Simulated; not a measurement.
**C₂H₂Cl₄: frequency calculation**

System: C₂H₂Cl₄ (1,1,2,2-tetrachloroethane), SMILES ClC(Cl)C(Cl)Cl.
Method: B3LYP/6-31G*, RKS.

The geometry was optimised with B3LYP/6-31G*. Figures and captions count atoms from 1; the log counts them from 0 in places.

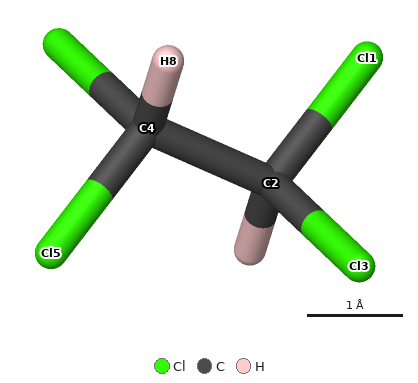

Fig. 1: The structure (stick view, seen at a tilt; atoms are numbered from 1 in the order of the input). Bond lengths as drawn: C–C 1.54 Å, C–Cl 1.80 Å and C–H 1.09 Å.

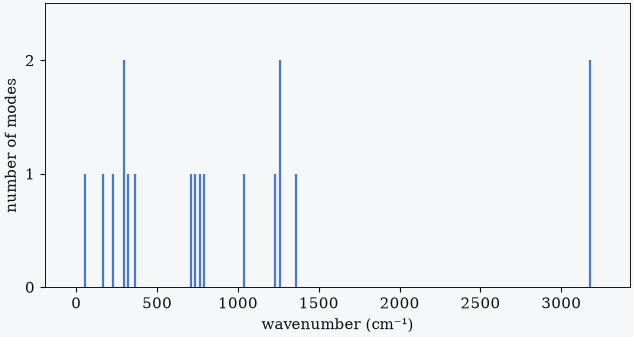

Fig. 2: Harmonic vibrational wavenumbers from the force constants; neighbouring modes closer than 14 cm⁻¹ are counted in one stick. 18 modes from 55 to 3183 cm⁻¹, none imaginary.

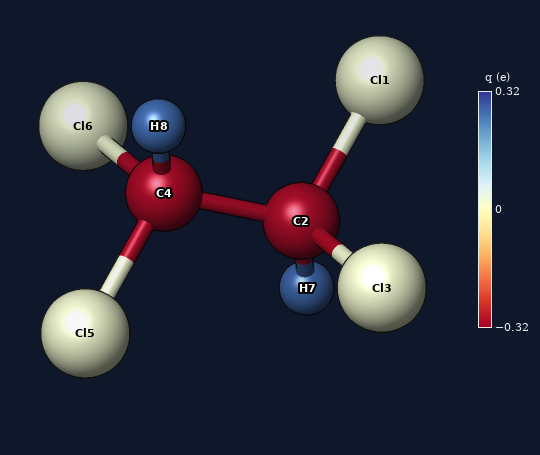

Fig. 3: Mulliken charges, as the colour of each atom (ball-and-stick view, seen at a tilt; atoms are numbered from 1 in the order of the input). By element: Cl +0.02, C −0.30 and H +0.26 e.

The input that produced these results follows, with the program's output.

**The input**
```yaml
crystal:
  periodic: [false, false, false]
  atoms:
    - symbol: Cl
      position_ang: [-0.169819, -2.113071, 0.545720]
    - symbol: C
      position_ang: [0.552198, -0.517592, 0.143145]
    - symbol: Cl
      position_ang: [1.639738, -0.686922, -1.277255]
    - symbol: C
      position_ang: [-0.552172, 0.517615, -0.143162]
    - symbol: Cl
      position_ang: [0.169763, 2.113167, -0.545620]
    - symbol: Cl
      position_ang: [-1.639737, 0.686785, 1.277230]
    - symbol: H
      position_ang: [1.160405, -0.206021, 0.990635]
    - symbol: H
      position_ang: [-1.160357, 0.206060, -0.990674]
basis:
  gaussian: {orbitals: "6-31G*"}
hamiltonian: {xc: {name: B3LYP}}
phonons: {temperatures: {t_min: 298.15, t_max: 298.15, t_step: 1}}
```

Run as:
```bash
dft run run.yaml --threads 1 --pin off --max-ram 3480MiB --events-out events.jsonl --progress --plain --runs-dir runs
```

**What the program printed**
```
Functional definition: B3LYP
  name "B3LYP"
  parameter a0 = 0.2
  parameter ax = 0.72
  parameter ac = 0.81
  exchange = (1 - a0 - ax)*slater_x + ax*b88_x + a0*exact_x
  correlation = (1 - ac)*vwn_rpa_c + ac*lyp_c
1162 factors; integrals over basis functions are off by at most 3.6e-4 eV
mean field evaluation 1: about -52195.9145 eV, gradient 1.5e1 eV
mean field evaluation 2: about -52196.1893 eV, gradient 1.1e1 eV
mean field evaluation 4: about -52196.4691 eV, gradient 6.6e-1 eV
mean field evaluation 8: about -52196.4998 eV, gradient 7.4e-3 eV
mean field -52196.49980705 eV, -1918.1859878510 hartree, gradient 1.7e-5 eV, S^2 0.000000; 0 other end points of the search recorded, 0 dependent functions left out
the calculation of the forces begins
reference -52196.50003866 eV, -1918.1859963622 hartree; 41, 41 occupied and 69, 69 virtual orbitals, 1162 factors
these checks for a lower state are left out or cut short: stability, starts, cluster_reference, orbital_swaps, neighbouring_geometries, increment
1162 factors; integrals over basis functions are off by at most 3.6e-4 eV
mean field evaluation 16: about -52196.4998 eV, gradient 6.5e-2 eV
mean field -52196.49978885 eV, -1918.1859871819 hartree, gradient 1.7e-6 eV, S^2 0.000000; 0 other end points of the search recorded, 0 dependent functions left out
[... from here on the field's lines of each further geometry are left out, up to the last ...]
the calculation of the forces begins
reference -52196.49996225 eV, -1918.1859935545 hartree; 41, 41 occupied and 69, 69 virtual orbitals, 1162 factors
these checks for a lower state are left out or cut short: stability, starts, cluster_reference, orbital_swaps, neighbouring_geometries, increment
1162 factors; integrals over basis functions are off by at most 3.6e-4 eV
mean field -52196.49973960 eV, -1918.1859853722 hartree, gradient 1.5e-6 eV, S^2 0.000000; 0 other end points of the search recorded, 0 dependent functions left out
the calculation of the forces begins
reference -52196.49997120 eV, -1918.1859938834 hartree; 41, 41 occupied and 69, 69 virtual orbitals, 1162 factors
Total energy: -52196.50003866 eV, -1918.1859963622 hartree
Atom 0 at    -0.169819    -2.113071     0.545720 Å, force     0.000095    -0.000089     0.000142 eV/Å
Atom 1 at     0.552198    -0.517592     0.143145 Å, force     0.001209     0.000617     0.001694 eV/Å
Atom 2 at     1.639738    -0.686922    -1.277255 Å, force    -0.000065     0.000398     0.000204 eV/Å
Atom 3 at    -0.552172     0.517615    -0.143162 Å, force    -0.001217    -0.000624    -0.001685 eV/Å
Atom 4 at     0.169763     2.113167    -0.545620 Å, force     0.000097    -0.000372    -0.000237 eV/Å
Atom 5 at    -1.639737     0.686785     1.277230 Å, force    -0.000185     0.000018    -0.000052 eV/Å
Atom 6 at     1.160405    -0.206021     0.990635 Å, force    -0.001098    -0.000891    -0.001873 eV/Å
Atom 7 at    -1.160357     0.206060    -0.990674 Å, force     0.001164     0.000942     0.001807 eV/Å
Dipole moment:     0.000010     0.000008    -0.000010 e Å
Vibrations: 54.57 167.68 226.43 290.36 294.37 321.74 361.94 706.51 734.52 764.50 790.89 1038.18 1227.43 1255.33 1263.36 1359.98 3170.92 3182.78 cm⁻¹, zero-point energy 1.066977 eV
```

**Results in brief**

```tsv
quantity	value
outcome	converged
total energy	−1918.185996 hartree
basis functions	110
largest force	0.002 eV/Å
zero-point energy	0.039211 hartree
dipole moment	0.00 D
wavenumbers, lowest and highest	55 and 3183 cm⁻¹
hardware	1 thread of Arm Neoverse V1, 24 GiB of memory available, shared host
wall time	2.2 min
peak memory	0.28 GiB
```
